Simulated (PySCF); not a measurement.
# Geometry relaxation of NH$_{3}$

The run: geometry relaxation of NH$_{3}$. Method and program: RKS PBE0-D4/def2-TZVP, density fitting (PySCF 2.14.0).

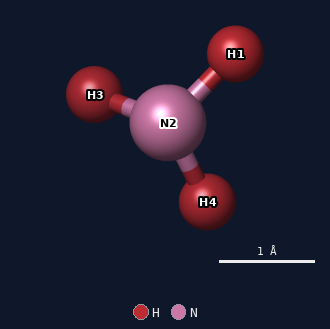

Fig. 1: The structure as given in the input (ball-and-stick view, seen at a tilt; atoms are numbered from 1 in the order of the input).

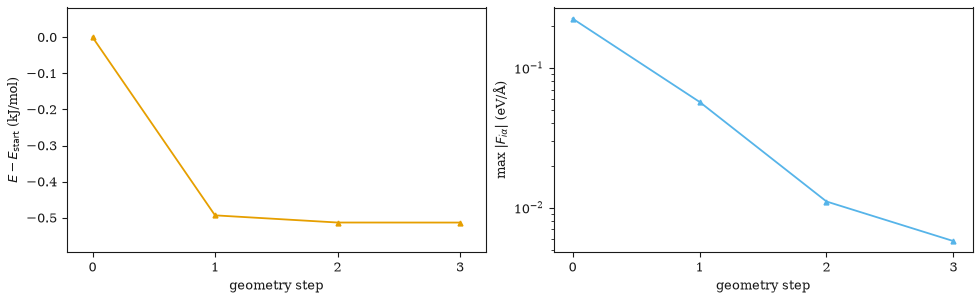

Fig. 2: Progress of the relaxation, step by step (the first geometry is step 0 here and step 1 in the log).

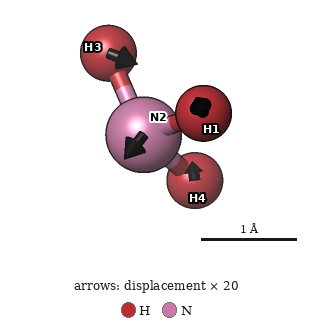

Fig. 3: The starting structure with the displacements as black arrows, magnified 20 times (ball-and-stick view, seen at a tilt). The two geometries are laid on each other by the best rigid fit. The largest moves after the best rigid fit, 0.018 Å, are those of N2 and H3. By element the largest moves are N 0.018 Å, H 0.018 Å. Among the angles that change: H1–N2–H3 109.3° → 107.1°. After 3 geometry steps the energy has fallen by 0.51 kJ/mol. Largest force component: 0.22 eV/Å at the start, 0.0058 eV/Å at the end. (Atoms are counted from 1 in the order of the input.)

These pictures come from the run below.

The input:
```python
import json, numpy as np
from pyscf import gto, scf, dft, mp, cc
EV, BOHR = 27.211386245988, 0.529177210903
mol = gto.M(atom="""
H 1.239969 1.149958 -1.437008
N 0.353470 1.415473 -1.019840
H 0.285039 2.428264 -0.991308
H -0.386752 1.055059 -1.613416
""", basis="def2-tzvp", charge=0, spin=0, max_memory=8670, verbose=0)
def mean_field(mol, dm=None):
    mf = dft.RKS(mol, xc="pbe0").density_fit()
    mf.conv_tol = 1e-9; mf.grids.level = 4
    mf.kernel(dm0=dm)
    if not mf.converged: mf = mf.newton().run(mf.mo_coeff, mf.mo_occ)
    assert mf.converged
    return mf
def d4(mol):
    from pyscf.dispersion.dftd4 import DFTD4Dispersion
    real = gto.M(atom=[(mol.atom_pure_symbol(i), mol.atom_coord(i)) for i in range(4)], unit='B', charge=mol.charge, spin=None, basis='def2-svp', verbose=0)
    r = DFTD4Dispersion(real, xc="pbe0", atm=True).get_dispersion(grad=True); return r["energy"], r["gradient"]
def energy_and_gradient(mol, dm=None):
    mf = mean_field(mol, dm); e, g = d4(mol)
    return mf, (mf.e_tot + e) * EV, (mf.nuc_grad_method().kernel()[:4] + g) * EV / BOHR
out = {}
# rational-function steps on a BFGS-updated Hessian; the first Hessian (eV/A^2) comes from GFN2-xTB
H = np.load("h0.npy"); x = mol.atom_coords(unit="A").ravel(); dm = old = None; trust = 0.2; steps = []
for it in range(90):
    mol.set_geom_(x.reshape(-1, 3), unit="A"); mf, e, g = energy_and_gradient(mol, dm); g = g.ravel(); dm = mf.make_rdm1()
    print(f"relax step {it + 1}: E = {e:.6f} eV, largest force component {abs(g).max():.4f} eV/A", flush=True); steps.append([e, x.reshape(-1, 3).tolist(), (-g).reshape(-1, 3).tolist()])
    if abs(g).max() < 0.008: out['converged'] = True; break
    if old is not None:
        s, z = x - old[0], g - old[1]
        if s @ z > 1e-8: H = H + np.outer(z, z) / (s @ z) - np.outer(H @ s, H @ s) / (s @ H @ s)
        trust = max(0.03, trust / 2) if e > old[2] + 1e-4 else min(0.35, trust * 1.3)
    w, V = np.linalg.eigh(H); w = np.maximum(abs(w), 0.08); f = V.T @ g; M = np.diag(np.append(w, 0.0)); M[-1, :-1] = M[:-1, -1] = f
    dx = V @ (-f / (w - np.linalg.eigvalsh(M)[0])); big = np.linalg.norm(dx.reshape(-1, 3), axis=1).max(); dx *= min(1, trust / big)
    old = (x, g, e); x = x + dx
out.update(energy=e, forces=steps[-1][2], positions=steps[-1][1], steps=steps)
out['s2'] = mf.spin_square()[0]; out['nelec'] = mol.nelec
print(f"Total energy {out['energy']:.6f} eV, <S^2> {out['s2']:.4f}")
json.dump(out, open("out.json", "w"), default=float)
```

Launch command:
```bash
OMP_NUM_THREADS=4 python run.py
```

What the program printed:
```
relax step 1: E = -1537.804036 eV, largest force component 0.2250 eV/A
relax step 2: E = -1537.809149 eV, largest force component 0.0571 eV/A
relax step 3: E = -1537.809355 eV, largest force component 0.0111 eV/A
relax step 4: E = -1537.809356 eV, largest force component 0.0058 eV/A
Total energy -1537.809356 eV, <S^2> 0.0000
```

Trajectory as extended XYZ (Å, eV, eV/Å), 4 frames, from step=1 to step=4:
```
4
Properties=species:S:1:pos:R:3:forces:R:3 step=1 energy=-1537.80404
H     1.2400    1.1500   -1.4370   -0.1484   0.1745   0.0433
N     0.3535    1.4155   -1.0198   -0.0295  -0.0953   0.0146
H     0.2850    2.4283   -0.9913    0.0633  -0.2250  -0.1275
H    -0.3868    1.0551   -1.6134    0.1147   0.1458   0.0696
4
Properties=species:S:1:pos:R:3:forces:R:3 step=2 energy=-1537.80915
H     1.2355    1.1615   -1.4370   -0.0126   0.0048  -0.0191
N     0.3513    1.4068   -1.0099    0.0024  -0.0065   0.0571
H     0.2896    2.4172   -1.0012   -0.0010  -0.0070  -0.0186
H    -0.3846    1.0631   -1.6135    0.0112   0.0087  -0.0195
4
Properties=species:S:1:pos:R:3:forces:R:3 step=3 energy=-1537.80936
H     1.2339    1.1633   -1.4391   -0.0025   0.0004   0.0013
N     0.3506    1.4038   -1.0061   -0.0040  -0.0111  -0.0078
H     0.2895    2.4143   -0.9975   -0.0005   0.0078   0.0005
H    -0.3821    1.0671   -1.6189    0.0071   0.0029   0.0060
4
Properties=species:S:1:pos:R:3:forces:R:3 step=4 energy=-1537.80936
H     1.2337    1.1628   -1.4389    0.0007  -0.0007  -0.0005
N     0.3510    1.4045   -1.0059    0.0021   0.0058   0.0028
H     0.2897    2.4152   -1.0002    0.0000  -0.0035   0.0003
H    -0.3822    1.0658   -1.6166   -0.0028  -0.0016  -0.0026
```

Results in brief:

| quantity | value |
| --- | --- |
| outcome | converged |
| total energy | −1537.8094 eV |
| largest force (length of the vector) at the end | 0.007 eV/Å |
| hardware | 4 threads of Arm Neoverse V2, 23 GiB of memory available, shared host |
| wall time | 2.9 s (CPU time 7.6 s) |
| peak memory | 0.51 GiB |
